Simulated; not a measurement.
# 1T-SnS₂ 4 layers from above and from the side

1T-SnS₂ 4 layers; a = 3.624 Å in the plane. This is the relaxed structure, by PBEsol with D3(BJ) dispersion.

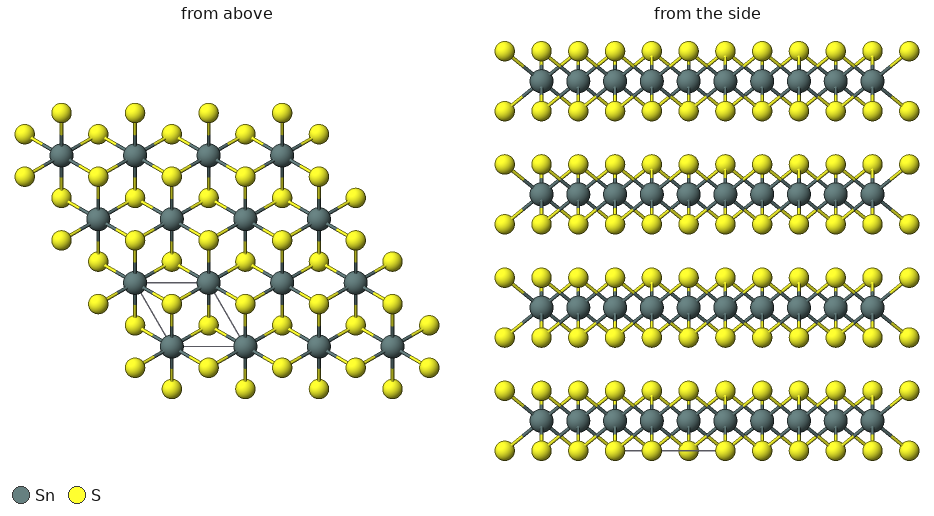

Four layers lie on one another. The gap between them, from the highest nuclei of one to the lowest of the next, measures 2.62 or 2.63 Å, and no bonds cross it. The closest atoms on its two sides are 3.36 Å apart. Around each Sn lie six S, at the corners of a regular octahedron, 2.56 Å away. Seen from above, the upper and lower neighbours of Sn show at different places, turned by about 60°, which tells the octahedron from a prism.

The run (cell relaxation, PBEsol-D3(BJ), SnS2, 12 atoms, k-mesh 12×12×1, cutoff 420 eV) took 5.2 min on 4 threads of Arm Neoverse V1, shared host.
